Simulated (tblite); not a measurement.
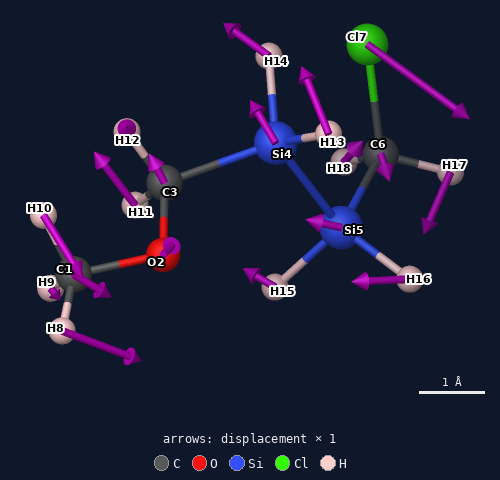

This is a relaxation of C$_{3}$H$_{11}$ClOSi$_{2}$. The starting structure is drawn; purple arrows show the displacements, at their true length. The two geometries are superimposed by the best rigid fit.

The picture is a ball-and-stick view, seen from a free direction.

The calculation used tblite 0.8.0, GFN2-xTB geometry optimisation, gas phase. 

> What did the optimiser do to the structure, and how much energy did it gain?

The energy falls by 90.5 kJ/mol in 174 geometry steps. Cl7 moves most after the best rigid fit: 2.04 Å. By element the largest moves are Cl 2.04 Å, H 1.57 Å, Si 0.82 Å, C 0.75 Å, O 0.63 Å. Near-neighbour distances that change, for instance: Si4–Cl7 3.166 → 3.749 Å, Si4–Si5 2.250 → 2.318 Å, Si5–C6 1.864 → 1.924 Å, C3–Si4 1.856 → 1.911 Å. Among the angles between lasting bonds that change: C3–Si4–Si5 110.5° → 97.8°, Si5–Si4–H14 107.1° → 119.8°, O2–C3–Si4 113.0° → 101.7°. Among other motions, groups turn about Si5–C6 by about 50°, C3–Si4 by about 45°, Si4–Si5 by about 30°.

The GFN2-xTB geometry optimisation behind this (18 atoms in its input) needed 2.7 s of wall time on one thread of Arm Neoverse N1, with a peak memory of 0.18 GiB. The host was shared with other jobs.
